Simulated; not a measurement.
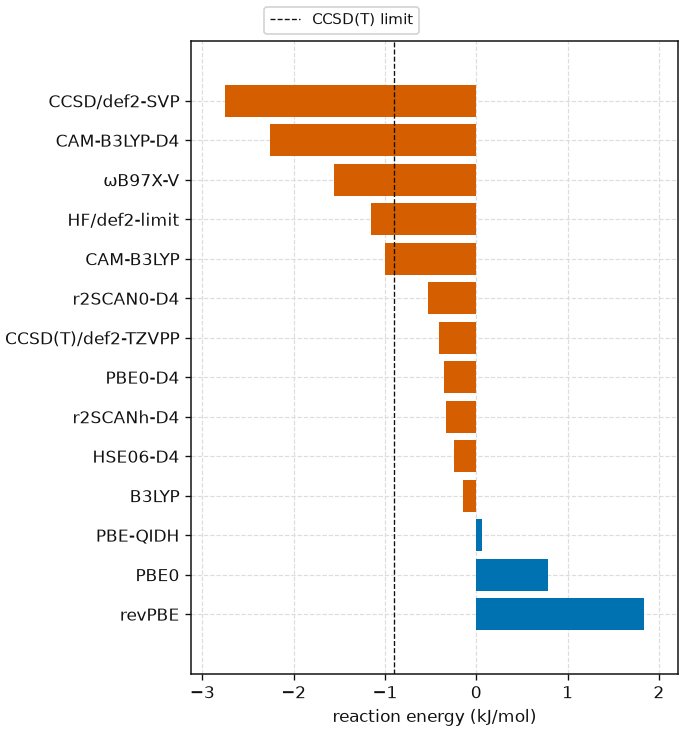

Electronic reaction energy of SiNH₃OClF (N[Si](O)(F)Cl) + CH₆OSi (CO[SiH3]) → CH₅ClFNOSi (CO[Si](N)(F)Cl) + SiH₄O (O[SiH3]) (SMILES in brackets) at several levels (functionals in def2-TZVPP unless a basis is named), isolated molecules at PBE0-D4 triple-zeta geometries, minima by their frequencies, no zero-point or thermal terms. The line is frozen-core CCSD(T) at the basis limit (MP2 extrapolated from triple and quadruple zeta, plus CCSD(T) less MP2 in a smaller set). PBE-QIDH holds a correlation term that converges slowly with the basis, so part of the distance to the limit is basis error. No dispersion term is added to CAM-B3LYP, B3LYP, PBE-QIDH, PBE0 and revPBE. The distance of CCSD/def2-SVP and CCSD(T)/def2-TZVPP to the limit includes basis error.

> What do zero-point energy and temperature add?

Zero-point change −1.7 kJ/mol; at 298.15 K and 1 bar the CCSD(T) limit plus thermal terms gives an enthalpy of reaction of −0.9 and a free energy of −3.8 kJ/mol (harmonic PBE0-D4 modes, ideal gas).

> Give the values.

| level | kJ/mol | less CCSD(T) limit |
| --- | --- | --- |
| CCSD/def2-SVP | −2.8 | −1.9 |
| CAM-B3LYP-D4 | −2.3 | −1.4 |
| ωB97X-V | −1.6 | −0.7 |
| HF/def2-limit | −1.2 | −0.3 |
| CAM-B3LYP | −1.0 | −0.1 |
| r2SCAN0-D4 | −0.5 | 0.4 |
| CCSD(T)/def2-TZVPP | −0.4 | 0.5 |
| PBE0-D4 | −0.4 | 0.5 |
| r2SCANh-D4 | −0.3 | 0.6 |
| HSE06-D4 | −0.2 | 0.7 |
| B3LYP | −0.1 | 0.8 |
| PBE-QIDH | 0.1 | 1.0 |
| PBE0 | 0.8 | 1.7 |
| revPBE | 1.8 | 2.7 |
| CCSD(T) limit | −0.9 | 0.0 |

Caveats: one conformer of each flexible molecule.
